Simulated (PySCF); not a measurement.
**C4H6GeN2O (SMILES [GeH3]/[CH]=C\c1ncon1): density, localisation and related maps**

Input

```
{"job": {"kind": "uv", "xc": "CAM-B3LYP", "basis": "def2-SVPD", "nstates": 8, "ntriplets": 3}, "charge": 0, "multiplicity": 1}
Ge     1.826214     0.799182     0.093667
C      1.364128    -1.092597    -0.046888
C      0.120291    -1.566486    -0.107369
C     -0.999066    -0.669244    -0.070002
N     -0.836035     0.690426     0.027984
C     -2.050465     1.127606     0.031752
O     -2.949959     0.157245    -0.055252
N     -2.259780    -1.011972    -0.121393
H      3.333796     0.818102     0.127146
H      1.358382     1.425732     1.357886
H      1.410938     1.594905    -1.091245
H      2.180459    -1.801944    -0.077902
H     -0.122276    -2.617731    -0.184969
H     -2.377305     2.146302     0.094419
```

Command:

```sh
OMP_NUM_THREADS=1 python probes_run.py task.json out
```

Geometry: GFN2-xTB.

Method: PySCF 2.14.0, CAM-B3LYP/def2-SVPD, SCF density, gas phase.

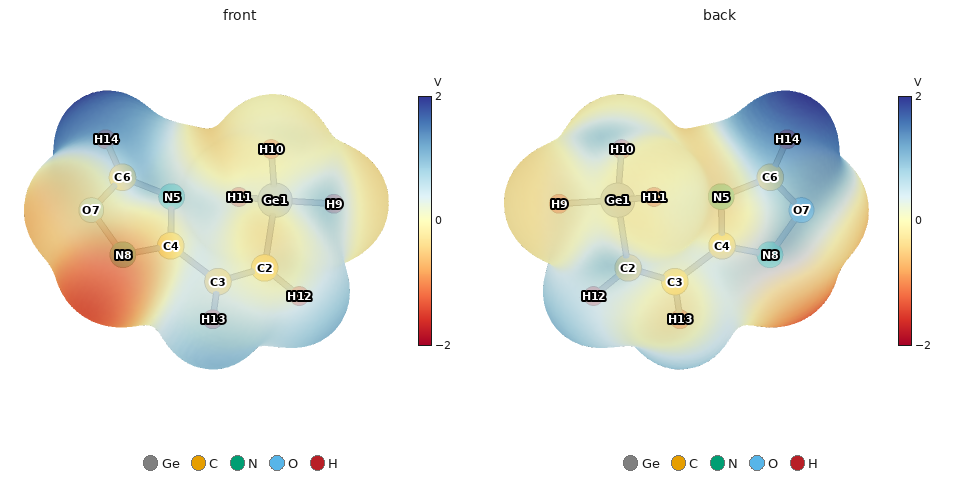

Figure 1. The electrostatic potential painted on the density surface at 0.002 e/bohr³, seen from the front and from behind; red is negative and blue positive.

### Describe the electrostatic potential map.

The most negative region (about −1.4 V, or −32 kcal/mol for a unit charge) lies over N8, the most positive (about +1.9 V, or +44 kcal/mol for a unit charge) over H14. N8 is a likely acceptor of a hydrogen bond.

### How polar is the molecule by this calculation?

Its dipole moment is 1.00 D.

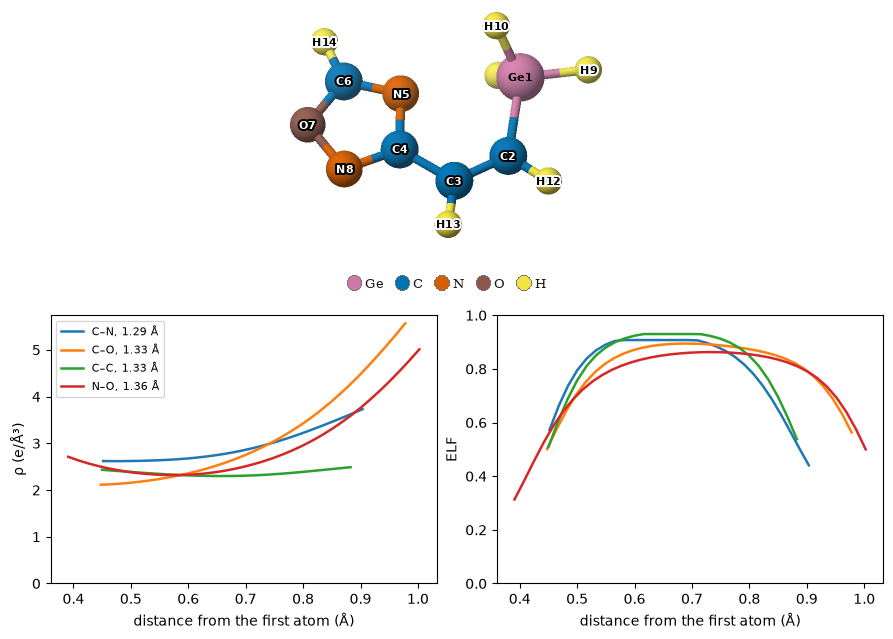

Figure 2. Electron density and ELF along straight lines between neighbouring atoms. The curves leave out the atomic cores. The structure is drawn too.

### What can be read from the curves?

C–N (1.29 Å): the density is about 2.7 e/Å³ at the midpoint; the ELF peaks at about 0.90 between the atoms: localised, covalent bonding.
C–O (1.33 Å): ρ is about 2.6 e/Å³ halfway; the ELF peaks at about 0.90 between the atoms (a shared but strongly polarised pair).
C–C (1.33 Å): ρ at the midpoint is about 2.3 e/Å³; the ELF peaks at about 0.95 between the atoms: a multiple bond.
N–O (1.36 Å): the density is about 2.5 e/Å³ at the midpoint; the ELF peaks at about 0.85 between the atoms; a shared electron pair.

Time and hardware: the TDDFT CAM-B3LYP/def2-SVPD run behind this (14 atoms in its input) needed 2.2 min of wall time on one thread of Arm Neoverse N1, with a peak memory of 1 GiB. The host was shared with other jobs.
